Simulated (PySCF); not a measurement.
# Bi³⁺: atomic calculation

System: Bi³⁺, configuration 1s2 2s2 2p6 3s2 3p6 3d10 4s2 4p6 4d10 4f14 5s2 5p6 5d10 6s2, multiplicity 1.
Method: unrestricted MN15, aug-cc-pVTZ-PP with ECP60, scalar-relativistic core potential (PySCF).

**Summary**

| quantity | value |
| --- | --- |
| outcome | converged |
| total energy (valence electrons, under a core potential) | −212.414655 hartree |
| static polarisability | 9.62 bohr³ |
| C₆ of the like pair | 53.1 hartree bohr⁶ |
| SCF iterations | 5 |
| hardware | 1 CPU thread, shared host |
| CPU time | 15 s (integrals apart) |

**The input**
```python
from pyscf import gto, scf, dft, mp, cc
mol = gto.M(atom="Bi 0 0 0", charge=3, spin=0, symmetry="D2h",
            basis="aug-cc-pVTZ-PP",
            ecp="aug-cc-pVTZ-PP")
mf = dft.UKS(mol, xc="MN15")
mf.irrep_nelec = {'Ag': (4, 4), 'B1g': (1, 1), 'B2g': (1, 1), 'B3g': (1, 1), 'B1u': (1, 1), 'B2u': (1, 1), 'B3u': (1, 1)}
mf.kernel()
```

The script is an equivalent of what the driver set up; the driver started from orbitals of its own, so the log can be shorter than this script's would be, and it computed the properties (radii, ⟨L²⟩, response) afterwards. It held the occupations shell by shell, which the script's counts by irreducible representation don't always enforce.

**The program's output (extracts)**
```
damping factor = 0
level_shift factor = 0
DIIS = <class 'pyscf.scf.diis.CDIIS'>
diis_start_cycle = 1
diis_space = 10
diis_damp = 0
SCF conv_tol = 1e-09
SCF conv_tol_grad = None
number electrons alpha = 10  beta = 10
XC functionals = MN15
    H. S. Yu, X. He, S. L. Li, and D. G. Truhlar.,  Chem. Sci. 7, 5032-5051 (2016)
    H. S. Yu, X. He, S. L. Li, and D. G. Truhlar.,  Chem. Sci. 7, 5032-5051 (2016)
cycle= 1 E= -212.413428781072  delta_E= -0.0145  |g|= 0.0669  |ddm|= 0.801
cycle= 2 E= -212.414361956807  delta_E= -0.000933  |g|= 0.0344  |ddm|= 0.295
cycle= 3 E= -212.414654495211  delta_E= -0.000293  |g|= 0.000812  |ddm|= 0.0608
cycle= 4 E= -212.414655014315  delta_E= -5.19e-07  |g|= 1.41e-05  |ddm|= 0.00661
cycle= 5 E= -212.414655014451  delta_E= -1.35e-10  |g|= 5.37e-07  |ddm|= 0.000129
converged SCF energy = -212.414655014451  <S^2> = -1.2434498e-14  2S+1 = 1
```

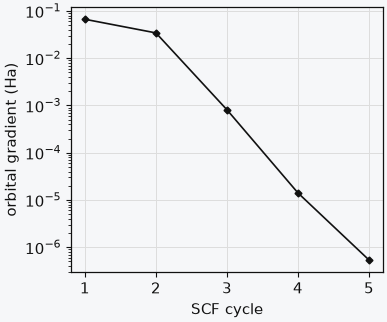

Figure 1. Convergence: orbital gradient against the SCF cycle. The residual falls at every step. It goes from 0.067 to 5.4×10⁻⁷ in 5 steps.

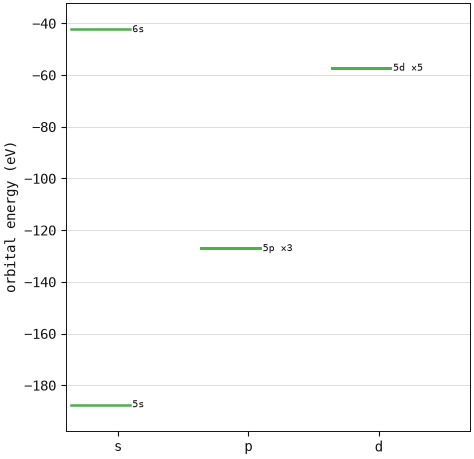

Figure 2. Orbital energies of the mean field, from the top down to −187.4 eV, by angular momentum; ×n counts the orbitals under one label. The highest filled orbital is 6s at −42.4 eV, the lowest empty one p at −25.9 eV.
